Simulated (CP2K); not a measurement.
# Core excitations of acrylic acid, part 2 of 2

Where do the core excitations of acrylic acid lie (O K edge), and which settings decide that?

CP2K 2026.2; core excitations of acrylic acid by linear-response TDDFT with core-valence separation.

So far. Step 2 (Relaxing the start structure): The optimisation converged. Bond lengths (Å): C1–C2 1.338, C2–C3 1.483, C3–O4 1.380, C3–O5 1.223, C–H 1.089, O–H 0.980. Step 4 (GW2X correction, O K edge): Against PBEh(45%) in aug-cc-pVDZ, the leading lines move by +5.23 eV (O4, to 535.24) and +4.80 eV (O5, to 531.83).

### Step 5. Another functional, O K edge

Level of this step: core excitations by linear-response TDDFT with core-valence separation, all-electron GAPW, PBE0 (CP2K).

Changed: functional from PBEh(45%) to PBE0.

Contents of run.inp:

```
&GLOBAL
  PROJECT mol
  RUN_TYPE ENERGY
  PRINT_LEVEL LOW
  PREFERRED_DIAG_LIBRARY SCALAPACK
&END GLOBAL
&FORCE_EVAL
  &DFT
    BASIS_SET_FILE_NAME EMSL_BASIS_SETS
    POTENTIAL_FILE_NAME POTENTIAL
    AUTO_BASIS RI_XAS MEDIUM
    CHARGE 0
    &MGRID
      CUTOFF 300
      REL_CUTOFF 50
      NGRIDS 5
    &END MGRID
    &QS
      METHOD GAPW
    &END QS
    &POISSON
      PERIODIC NONE
      PSOLVER WAVELET
    &END POISSON
    &SCF
      SCF_GUESS ATOMIC
      EPS_SCF 1.0E-07
      MAX_SCF 60
    &END SCF
    &XC
      &XC_FUNCTIONAL
        &HYB_GGA_XC_PBEH
        &END HYB_GGA_XC_PBEH
      &END XC_FUNCTIONAL
      &HF
        FRACTION 0.25
        &MEMORY
          MAX_MEMORY 3600
        &END MEMORY
      &END HF
    &END XC
    &XAS_TDP
      &DONOR_STATES
        DEFINE_EXCITED BY_INDEX
        ATOM_LIST 4 5
        STATE_TYPES 1s 1s
        N_SEARCH 5
        LOCALIZE
      &END DONOR_STATES
      TAMM_DANCOFF T
      N_EXCITED 30
      GRID O 150 200
      &KERNEL
        RI_REGION 3
        &XC_FUNCTIONAL
          &HYB_GGA_XC_PBEH
          &END HYB_GGA_XC_PBEH
        &END XC_FUNCTIONAL
        &EXACT_EXCHANGE
          FRACTION 0.25
        &END EXACT_EXCHANGE
      &END KERNEL
    &END XAS_TDP
    &LOCALIZE
    &END LOCALIZE
  &END DFT
  &SUBSYS
    &CELL
      ABC 14 14 14
      PERIODIC NONE
    &END CELL
    &TOPOLOGY
      &CENTER_COORDINATES
      &END CENTER_COORDINATES
    &END TOPOLOGY
    &COORD
      C    -1.568679   -0.209317   -0.238532
      C    -0.465844    0.359558    0.262311
      C     0.883619   -0.153822   -0.074509
      O     1.861190    0.595978    0.546803
      O     1.143836   -1.106103   -0.797281
      H    -1.493175   -1.067479   -0.907001
      H    -2.560062    0.169531    0.006970
      H    -0.510884    1.218955    0.930957
      H     2.710000    0.192698    0.270281
    &END COORD
    &KIND C
      BASIS_SET aug-cc-pVDZ
      POTENTIAL ALL
    &END KIND
    &KIND O
      BASIS_SET aug-cc-pVDZ
      POTENTIAL ALL
    &END KIND
    &KIND H
      BASIS_SET aug-cc-pVDZ
      POTENTIAL ALL
    &END KIND
  &END SUBSYS
&END FORCE_EVAL
```

Started as:

```console
$ OMP_NUM_THREADS=2 cp2k.psmp -i run.inp -o run.out
```

Numbers of over 12 decimals in the logs are rounded to 6 here.

The log of the run:

```text
 [... SCF ...]
 Total energy:                                              -266.907275
 [...]
  # Start of calculations for donor state of type 1s for atom   4 of kind O
    The following localized MO(s) have been associated with the donor state(s)
    based on the overlap with the components of a minimal STO basis:
                                             Spin   MO index     overlap(sum)
                                                1          1          0.99574
[...]
Mulliken population analysis retricted to the associated MO(s) yields:
                                                  Spin  MO index     charge
                                                     1         2      0.995
    Calculations done:
    First singlet XAS excitation energy (eV):                518.922598
  !===========================================================================!
  !     End of TDDFPT driven X-rays absorption spectroscopy calculations      !
  !===========================================================================!
 ENERGY| Total FORCE_EVAL ( QS ) energy [hartree]           -266.907275
```

Elapsed: 63 s, on 2 threads of Arm Neoverse V2, shared host; peak memory 1.8 GiB.

Against PBEh(45%) in aug-cc-pVDZ, the leading lines move by -8.96 eV (O4, to 521.05) and -8.11 eV (O5, to 518.92); the strength of O4's goes from 0.0134 to 0.0095. The next line of O4 over the strength cut lies 1.90 eV higher, against 1.41.

### Step 6. Another basis, O K edge

Changed: basis from aug-cc-pVDZ to pc-1.

Contents of run.inp:

```
&GLOBAL
  PROJECT mol
  RUN_TYPE ENERGY
  PRINT_LEVEL LOW
  PREFERRED_DIAG_LIBRARY SCALAPACK
&END GLOBAL
&FORCE_EVAL
  &DFT
    BASIS_SET_FILE_NAME EMSL_BASIS_SETS
    POTENTIAL_FILE_NAME POTENTIAL
    AUTO_BASIS RI_XAS MEDIUM
    CHARGE 0
    &MGRID
      CUTOFF 300
      REL_CUTOFF 50
      NGRIDS 5
    &END MGRID
    &QS
      METHOD GAPW
    &END QS
    &POISSON
      PERIODIC NONE
      PSOLVER WAVELET
    &END POISSON
    &SCF
      SCF_GUESS ATOMIC
      EPS_SCF 1.0E-07
      MAX_SCF 60
    &END SCF
    &XC
      &XC_FUNCTIONAL
        &HYB_GGA_XC_PBEH
          _BETA 0.45
        &END HYB_GGA_XC_PBEH
      &END XC_FUNCTIONAL
      &HF
        FRACTION 0.45
        &MEMORY
          MAX_MEMORY 3600
        &END MEMORY
      &END HF
    &END XC
    &XAS_TDP
      &DONOR_STATES
        DEFINE_EXCITED BY_INDEX
        ATOM_LIST 4 5
        STATE_TYPES 1s 1s
        N_SEARCH 5
        LOCALIZE
      &END DONOR_STATES
      TAMM_DANCOFF T
      N_EXCITED 30
      GRID O 150 200
      &KERNEL
        RI_REGION 3
        &XC_FUNCTIONAL
          &HYB_GGA_XC_PBEH
            _BETA 0.45
          &END HYB_GGA_XC_PBEH
        &END XC_FUNCTIONAL
        &EXACT_EXCHANGE
          FRACTION 0.45
        &END EXACT_EXCHANGE
      &END KERNEL
    &END XAS_TDP
    &LOCALIZE
    &END LOCALIZE
  &END DFT
  &SUBSYS
    &CELL
      ABC 14 14 14
      PERIODIC NONE
    &END CELL
    &TOPOLOGY
      &CENTER_COORDINATES
      &END CENTER_COORDINATES
    &END TOPOLOGY
    &COORD
      C    -1.568679   -0.209317   -0.238532
      C    -0.465844    0.359558    0.262311
      C     0.883619   -0.153822   -0.074509
      O     1.861190    0.595978    0.546803
      O     1.143836   -1.106103   -0.797281
      H    -1.493175   -1.067479   -0.907001
      H    -2.560062    0.169531    0.006970
      H    -0.510884    1.218955    0.930957
      H     2.710000    0.192698    0.270281
    &END COORD
    &KIND C
      BASIS_SET pc-1
      POTENTIAL ALL
    &END KIND
    &KIND O
      BASIS_SET pc-1
      POTENTIAL ALL
    &END KIND
    &KIND H
      BASIS_SET pc-1
      POTENTIAL ALL
    &END KIND
  &END SUBSYS
&END FORCE_EVAL
```

The log of the run:

```text
 [... SCF ...]
 Total energy:                                              -266.819417
 [...]
  # Start of calculations for donor state of type 1s for atom   4 of kind O
    The following localized MO(s) have been associated with the donor state(s)
    based on the overlap with the components of a minimal STO basis:
                                             Spin   MO index     overlap(sum)
                                                1          1          0.99873
[...]
Mulliken population analysis retricted to the associated MO(s) yields:
                                                  Spin  MO index     charge
                                                     1         2      0.999
    Calculations done:
    First singlet XAS excitation energy (eV):                526.324528
  !===========================================================================!
  !     End of TDDFPT driven X-rays absorption spectroscopy calculations      !
  !===========================================================================!
 ENERGY| Total FORCE_EVAL ( QS ) energy [hartree]           -266.819417
```

It took 42 s on 2 threads; peak memory 1.5 GiB; 63 s of CPU time.

Against PBEh(45%) in aug-cc-pVDZ, the leading lines move by -0.64 eV (O4, to 529.37) and -0.70 eV (O5, to 526.33); the strength of O4's goes from 0.0134 to 0.0139. The next line of O4 over the strength cut lies 1.65 eV higher, against 1.41.

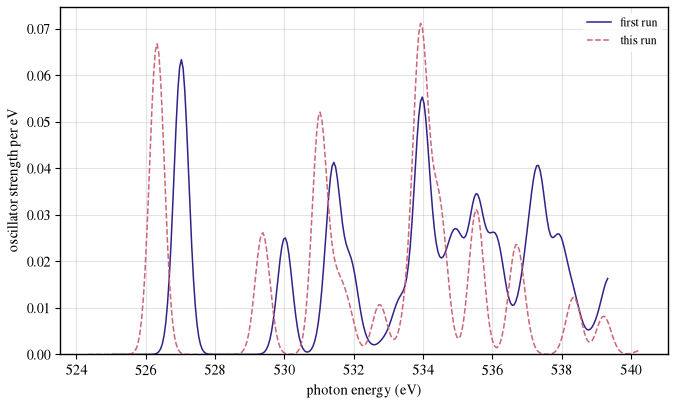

This run beside the first.

### Step 7. Full TDDFT, O K edge

Changed: the Tamm–Dancoff approximation dropped. The orbitals of the earlier run with this functional and basis are copied in, so most of the SCF is skipped.

Contents of run.inp:

```
&GLOBAL
  PROJECT mol
  RUN_TYPE ENERGY
  PRINT_LEVEL LOW
  PREFERRED_DIAG_LIBRARY SCALAPACK
&END GLOBAL
&FORCE_EVAL
  &DFT
    BASIS_SET_FILE_NAME EMSL_BASIS_SETS
    POTENTIAL_FILE_NAME POTENTIAL
    AUTO_BASIS RI_XAS MEDIUM
    CHARGE 0
    &MGRID
      CUTOFF 300
      REL_CUTOFF 50
      NGRIDS 5
    &END MGRID
    &QS
      METHOD GAPW
    &END QS
    &POISSON
      PERIODIC NONE
      PSOLVER WAVELET
    &END POISSON
    &SCF
      SCF_GUESS RESTART
      EPS_SCF 1.0E-07
      MAX_SCF 60
    &END SCF
    &XC
      &XC_FUNCTIONAL
        &HYB_GGA_XC_PBEH
          _BETA 0.45
        &END HYB_GGA_XC_PBEH
      &END XC_FUNCTIONAL
      &HF
        FRACTION 0.45
        &MEMORY
          MAX_MEMORY 3600
        &END MEMORY
      &END HF
    &END XC
    &XAS_TDP
      &DONOR_STATES
        DEFINE_EXCITED BY_INDEX
        ATOM_LIST 4 5
        STATE_TYPES 1s 1s
        N_SEARCH 5
        LOCALIZE
      &END DONOR_STATES
      TAMM_DANCOFF F
      N_EXCITED 30
      GRID O 150 200
      &KERNEL
        RI_REGION 3
        &XC_FUNCTIONAL
          &HYB_GGA_XC_PBEH
            _BETA 0.45
          &END HYB_GGA_XC_PBEH
        &END XC_FUNCTIONAL
        &EXACT_EXCHANGE
          FRACTION 0.45
        &END EXACT_EXCHANGE
      &END KERNEL
    &END XAS_TDP
    &LOCALIZE
    &END LOCALIZE
  &END DFT
  &SUBSYS
    &CELL
      ABC 14 14 14
      PERIODIC NONE
    &END CELL
    &TOPOLOGY
      &CENTER_COORDINATES
      &END CENTER_COORDINATES
    &END TOPOLOGY
    &COORD
      C    -1.568679   -0.209317   -0.238532
      C    -0.465844    0.359558    0.262311
      C     0.883619   -0.153822   -0.074509
      O     1.861190    0.595978    0.546803
      O     1.143836   -1.106103   -0.797281
      H    -1.493175   -1.067479   -0.907001
      H    -2.560062    0.169531    0.006970
      H    -0.510884    1.218955    0.930957
      H     2.710000    0.192698    0.270281
    &END COORD
    &KIND C
      BASIS_SET aug-cc-pVDZ
      POTENTIAL ALL
    &END KIND
    &KIND O
      BASIS_SET aug-cc-pVDZ
      POTENTIAL ALL
    &END KIND
    &KIND H
      BASIS_SET aug-cc-pVDZ
      POTENTIAL ALL
    &END KIND
  &END SUBSYS
&END FORCE_EVAL
```

The log of the run:

```text
 [... SCF ...]
 Total energy:                                              -266.915291
 [...]
  # Start of calculations for donor state of type 1s for atom   4 of kind O
    The following localized MO(s) have been associated with the donor state(s)
    based on the overlap with the components of a minimal STO basis:
                                             Spin   MO index     overlap(sum)
                                                1          1          0.99638
[...]
Mulliken population analysis retricted to the associated MO(s) yields:
                                                  Spin  MO index     charge
                                                     1         2      0.996
    Calculations done:
    First singlet XAS excitation energy (eV):                527.027544
  !===========================================================================!
  !     End of TDDFPT driven X-rays absorption spectroscopy calculations      !
  !===========================================================================!
 ENERGY| Total FORCE_EVAL ( QS ) energy [hartree]           -266.915291
```

Wall time 17 s (2 threads); peak memory 1.8 GiB.

Against PBEh(45%) in aug-cc-pVDZ, the leading lines stay where they were.

### Step 8. The O K edge level by level

```tsv
level	exact exchange (%)	O4 (eV)	O5 (eV)
PBE0	25	521.05	518.92
PBEh(45%)	45	530.01	527.03
PBEh(45%) + GW2X	45	535.24	531.83
```

Leading lines.

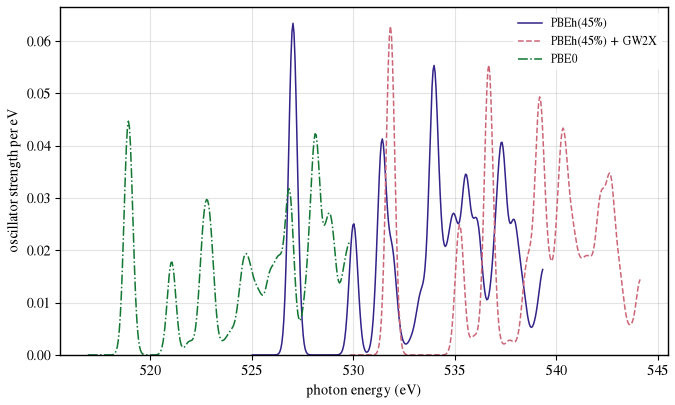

The spectrum at each level.

### Step 9. What came out

```yaml
o_1s_ionisation_energy_pbeh_45_gw2x: O4 539.77 and O5 537.79 eV
o_k_edge_leading_lines_pbeh_45_gw2x: O4 535.24 eV and O5 531.83 eV
```

At the O K edge the leading line of O4 moves from 521.0 eV (PBE0) to 530.0 eV (PBEh(45%)); with GW2X it lies at 535.2 eV (PBEh(45%)). At PBEh(45%) + GW2X the leading lines run from O5 (bonded to C) to O4 (bonded to C and H) over 3.41 eV. Lines are vertical, at one geometry, with no vibrational structure. GW2X ionisation energies and lines can be off by 1 to 2 eV either way, and a good line position may hide errors that cancel. These values hold no scalar relativity, about 0.4 eV for O 1s. Rydberg lines, and the discretised continuum above threshold, depend on the basis and the box.

[Banner, clock and machine lines of the logs are left out without a mark of their own.]

[Logs are printed without paths, hosts, clocks, repeated set-up lines and the standing remarks that a program may print on its own settings, such as how far it seeks lower states.]

[Hosts, paths, dates, database ids (printed as entryN), source tags and the programs' standing remarks are cut or masked in the printed files.]
